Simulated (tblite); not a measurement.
Run report: C5H8O4, geometry relaxation

C5H8O4, computed with GFN2-xTB geometry optimisation, gas phase (tblite 0.8.0).

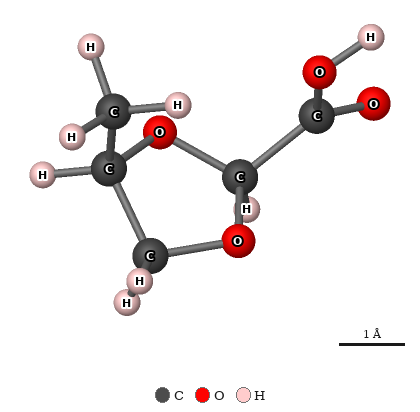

**Figure 1.** The structure as given in the input (ball-and-stick view, seen at a tilt).

**Input file**
```
{"job": {"xc": "GFN2-xTB", "basis": "xTB", "kind": "relax"}, "charge": 0, "multiplicity": 1}
C     -1.503200     1.091100     0.279200
C     -1.202600    -0.142500    -0.554100
C     -0.937000    -1.375500     0.306300
O      0.432800    -1.266500     0.636600
C      1.032700    -0.645700    -0.484800
C      2.200300     0.278800    -0.101600
O      3.368300     0.171700    -0.469000
O      1.863800     1.296100     0.732900
O      0.034800     0.039000    -1.251500
H     -2.478600     0.988300     0.794400
H     -0.748200     1.284500     1.034800
H     -1.554300     1.975600    -0.362400
H     -2.012500    -0.313000    -1.251900
H     -1.076900    -2.290300    -0.283500
H     -1.568800    -1.422000     1.204000
H      1.443500    -1.431600    -1.120100
H      2.698900     1.774100     0.880800
```

The first line tells a small driver script what to run in tblite; the rest is the geometry in Å.

Run on 1 CPU thread, shared host.

Launch command:
```bash
OMP_NUM_THREADS=1 python <driver script> task.json out
```

**Log**
```
step      E/eV     max force
  0    -844.89010    2.476
  1    -844.96979    2.537
  2    -845.01625    0.732
  3    -845.03607    0.538
  4    -845.05991    0.244
  5    -845.06740    0.226
  6    -845.07540    0.173
  7    -845.08030    0.159
  8    -845.08374    0.108
  9    -845.08536    0.087
 10    -845.08648    0.110
 11    -845.08784    0.131
 12    -845.08972    0.131
 13    -845.09177    0.133
 14    -845.09340    0.119
 15    -845.09448    0.072
 16    -845.09524    0.066
 17    -845.09583    0.067
 18    -845.09630    0.053
 19    -845.09670    0.046
 20    -845.09709    0.054
 21    -845.09746    0.051
 22    -845.09777    0.044
 23    -845.09803    0.048
 24    -845.09831    0.044
 25    -845.09865    0.048
 26    -845.09906    0.050
 27    -845.09947    0.054
 28    -845.09985    0.051
 29    -845.10020    0.048
 30    -845.10050    0.043
 31    -845.10073    0.038
 32    -845.10073    0.038
 33    -845.10082    0.025
 34    -845.10097    0.039
 35    -845.10102    0.046
 36    -845.10111    0.040
 37    -845.10131    0.020
 38    -845.10135    0.021
 39    -845.10145    0.018
 40    -845.10150    0.017
 41    -845.10154    0.019
 42    -845.10158    0.016
 43    -845.10164    0.018
 44    -845.10170    0.020
 45    -845.10175    0.019
 46    -845.10180    0.022
 47    -845.10185    0.020
 48    -845.10190    0.019
 49    -845.10195    0.022
 50    -845.10201    0.022
 51    -845.10206    0.015
 52    -845.10210    0.014
 53    -845.10213    0.018
 54    -845.10216    0.020
 55    -845.10220    0.017
 56    -845.10223    0.013
 57    -845.10226    0.014
 58    -845.10230    0.015
 59    -845.10235    0.019
 60    -845.10241    0.024
 61    -845.10249    0.024
 62    -845.10257    0.022
 63    -845.10264    0.021
 64    -845.10271    0.023
 65    -845.10276    0.015
 66    -845.10279    0.011
 67    -845.10280    0.008
 68    -845.10282    0.007
 69    -845.10283    0.006
 70    -845.10283    0.005
 71    -845.10284    0.005
 72    -845.10284    0.005
 73    -845.10284    0.006
 74    -845.10285    0.006
 75    -845.10286    0.006
 76    -845.10286    0.005
 77    -845.10287    0.007
 78    -845.10287    0.007
 79    -845.10288    0.007
 80    -845.10289    0.007
 81    -845.10289    0.006
 82    -845.10290    0.006
 83    -845.10290    0.006
 84    -845.10291    0.006
 85    -845.10291    0.006
 86    -845.10292    0.006
 87    -845.10293    0.007
 88    -845.10294    0.007
 89    -845.10294    0.008
 90    -845.10295    0.009
 91    -845.10296    0.008
 92    -845.10297    0.008
 93    -845.10298    0.007
 94    -845.10299    0.005
 95    -845.10299    0.003
```

**Trajectory as extended XYZ (Å, eV, eV/Å), 6 of the 12 frames kept, from step=0 to step=95**
```
17
Properties=species:S:1:pos:R:3:forces:R:3 step=0 energy=-844.89010
C    -1.5032    1.0911    0.2792   -0.8120   0.5260   0.3960
C    -1.2026   -0.1425   -0.5541    0.3500   0.4030   0.3440
C    -0.9370   -1.3755    0.3063   -0.1060  -0.2570   0.0420
O     0.4328   -1.2665    0.6366    0.0610   0.8200  -0.1600
C     1.0327   -0.6457   -0.4848   -0.2680  -0.0420  -0.2030
C     2.2003    0.2788   -0.1016    1.6500   0.8200   0.4030
O     3.3683    0.1717   -0.4690   -2.4340  -0.2220   0.3960
O     1.8638    1.2961    0.7329    0.3240  -0.9810  -0.8220
O     0.0348    0.0390   -1.2515    0.2090  -0.5690   0.7670
H    -2.4786    0.9883    0.7944    0.4760  -0.0190  -0.3200
H    -0.7482    1.2845    1.0348    0.1660  -0.2010  -0.0370
H    -1.5543    1.9756   -0.3624    0.0070  -0.2160   0.0320
H    -2.0125   -0.3130   -1.2519   -0.0320  -0.0400  -0.4550
H    -1.0769   -2.2903   -0.2835   -0.1280  -0.0760  -0.0460
H    -1.5688   -1.4220    1.2040    0.4230   0.0670  -0.1210
H     1.4435   -1.4316   -1.1201    0.3290  -0.2250  -0.4080
H     2.6989    1.7741    0.8808   -0.2150   0.2120   0.1920
17
Properties=species:S:1:pos:R:3:forces:R:3 step=17 energy=-845.09583
C    -1.5254    1.1122    0.2922    0.0290   0.0000   0.0040
C    -1.1863   -0.1157   -0.5475   -0.0220   0.0070   0.0290
C    -0.9203   -1.3564    0.3185    0.0070   0.0260  -0.0040
O     0.4493   -1.2123    0.6350    0.0340  -0.0310  -0.0490
C     1.0418   -0.6708   -0.5083    0.0320   0.0220  -0.0080
C     2.2088    0.2513   -0.1081   -0.0050  -0.0160   0.0010
O     3.3341    0.1129   -0.4952   -0.0200  -0.0190  -0.0070
O     1.8212    1.2257    0.7014   -0.0320   0.0190   0.0180
O     0.0610    0.0482   -1.2191   -0.0130  -0.0370   0.0220
H    -2.4864    0.9809    0.7840    0.0250  -0.0130  -0.0330
H    -0.7490    1.2568    1.0398   -0.0200   0.0170   0.0160
H    -1.5651    1.9932   -0.3434    0.0000  -0.0290   0.0020
H    -1.9469   -0.2878   -1.3153    0.0050  -0.0100   0.0080
H    -1.0832   -2.2804   -0.2543   -0.0090   0.0180   0.0100
H    -1.4794   -1.3874    1.2512   -0.0090   0.0360  -0.0100
H     1.4491   -1.4626   -1.1684    0.0090   0.0310   0.0050
H     2.5694    1.8043    0.9276   -0.0100  -0.0200  -0.0060
17
Properties=species:S:1:pos:R:3:forces:R:3 step=34 energy=-845.10097
C    -1.5189    1.1167    0.2912    0.0050  -0.0060  -0.0070
C    -1.1749   -0.1142   -0.5414   -0.0110  -0.0100   0.0100
C    -0.9133   -1.3518    0.3287   -0.0030   0.0040  -0.0030
O     0.4719   -1.2620    0.5949   -0.0010   0.0000  -0.0100
C     1.0526   -0.6812   -0.5363    0.0020   0.0080  -0.0020
C     2.2028    0.2483   -0.1074   -0.0260   0.0110   0.0270
O     3.3360    0.1207   -0.4735    0.0250  -0.0040  -0.0110
O     1.7911    1.2139    0.7020   -0.0130   0.0070   0.0060
O     0.0628    0.0353   -1.2310   -0.0120   0.0050   0.0090
H    -2.4907    0.9782    0.7582    0.0100   0.0170   0.0000
H    -0.7640    1.2692    1.0584    0.0080  -0.0080  -0.0110
H    -1.5518    1.9949   -0.3476    0.0100  -0.0050  -0.0050
H    -1.9440   -0.2884   -1.3008    0.0070  -0.0120   0.0030
H    -1.1373   -2.2772   -0.2195    0.0050   0.0040   0.0060
H    -1.4410   -1.3411    1.2808    0.0080  -0.0010  -0.0040
H     1.4814   -1.4456   -1.2130   -0.0100   0.0010  -0.0110
H     2.5303    1.7961    0.9466   -0.0030  -0.0100   0.0010
17
Properties=species:S:1:pos:R:3:forces:R:3 step=60 energy=-845.10241
C    -1.4998    1.1208    0.2853    0.0000   0.0000  -0.0010
C    -1.1800   -0.1218   -0.5387    0.0000  -0.0010   0.0070
C    -0.9109   -1.3557    0.3337   -0.0050  -0.0010  -0.0060
O     0.4786   -1.2749    0.5780    0.0000   0.0050  -0.0050
C     1.0486   -0.6802   -0.5527    0.0150  -0.0020   0.0040
C     2.1865    0.2576   -0.1068    0.0060   0.0160  -0.0070
O     3.3254    0.1432   -0.4612   -0.0150  -0.0160  -0.0090
O     1.7619    1.2106    0.7111   -0.0050   0.0010   0.0170
O     0.0478    0.0185   -1.2478    0.0100  -0.0110   0.0190
H    -2.4721    1.0088    0.7580    0.0060   0.0050   0.0000
H    -0.7377    1.2657    1.0468   -0.0020  -0.0070  -0.0050
H    -1.5155    1.9926   -0.3631   -0.0020  -0.0040   0.0010
H    -1.9603   -0.3009   -1.2853    0.0060   0.0080   0.0010
H    -1.1481   -2.2815   -0.2074   -0.0030  -0.0080   0.0000
H    -1.4232   -1.3403    1.2940    0.0010   0.0120  -0.0040
H     1.4912   -1.4343   -1.2310   -0.0030  -0.0060  -0.0130
H     2.5005    1.7838    0.9772   -0.0090   0.0110   0.0000
17
Properties=species:S:1:pos:R:3:forces:R:3 step=77 energy=-845.10287
C    -1.4860    1.1221    0.2838   -0.0010   0.0010  -0.0010
C    -1.1764   -0.1239   -0.5389   -0.0020   0.0010   0.0010
C    -0.9125   -1.3573    0.3352   -0.0030   0.0020  -0.0010
O     0.4800   -1.2916    0.5682   -0.0010  -0.0020  -0.0020
C     1.0506   -0.6876   -0.5573    0.0020   0.0000   0.0030
C     2.1775    0.2611   -0.1056    0.0030   0.0030  -0.0030
O     3.3152    0.1664   -0.4689   -0.0010   0.0010  -0.0030
O     1.7431    1.1998    0.7242    0.0010   0.0010   0.0010
O     0.0485    0.0065   -1.2540    0.0000  -0.0060   0.0040
H    -2.4578    1.0178    0.7589    0.0010   0.0010  -0.0010
H    -0.7217    1.2629    1.0435    0.0000  -0.0020  -0.0040
H    -1.4978    1.9923   -0.3668    0.0000   0.0010   0.0030
H    -1.9602   -0.2977   -1.2827    0.0000  -0.0010  -0.0010
H    -1.1661   -2.2840   -0.1970    0.0030   0.0010  -0.0020
H    -1.4168   -1.3285    1.2997    0.0010   0.0000   0.0010
H     1.5022   -1.4340   -1.2386   -0.0030  -0.0020   0.0030
H     2.4712    1.7879    0.9863    0.0000   0.0000   0.0040
17
Properties=species:S:1:pos:R:3:forces:R:3 step=95 energy=-845.10299
C    -1.4805    1.1227    0.2812   -0.0010   0.0010   0.0000
C    -1.1770   -0.1255   -0.5403    0.0000   0.0010   0.0010
C    -0.9150   -1.3577    0.3356   -0.0010   0.0000  -0.0010
O     0.4765   -1.2884    0.5743    0.0000   0.0010  -0.0030
C     1.0496   -0.6900   -0.5527    0.0020   0.0010  -0.0010
C     2.1737    0.2658   -0.1085    0.0010   0.0000   0.0010
O     3.3056    0.1888   -0.4935   -0.0020  -0.0010  -0.0010
O     1.7434    1.1903    0.7393    0.0000   0.0000   0.0020
O     0.0481   -0.0013   -1.2565    0.0020   0.0000   0.0020
H    -2.4516    1.0230    0.7588   -0.0010   0.0000  -0.0020
H    -0.7139    1.2606    1.0391   -0.0010   0.0010  -0.0010
H    -1.4901    1.9927   -0.3697    0.0000   0.0000   0.0000
H    -1.9615   -0.2979   -1.2836    0.0000  -0.0010   0.0010
H    -1.1632   -2.2847   -0.1985    0.0000  -0.0030   0.0000
H    -1.4235   -1.3306    1.2978    0.0010   0.0010   0.0020
H     1.5032   -1.4396   -1.2289    0.0000  -0.0010   0.0000
H     2.4692    1.7837    0.9962    0.0010  -0.0010   0.0000
```

**Key numbers**

```csv
quantity,value
outcome,converged
total energy,−845.1030 eV
peak memory,0.2 GiB
```

Cost: the GFN2-xTB geometry optimisation behind this (17 atoms in its input) took 0.46 s on one thread of Arm Neoverse V2. The machine was shared with other jobs.
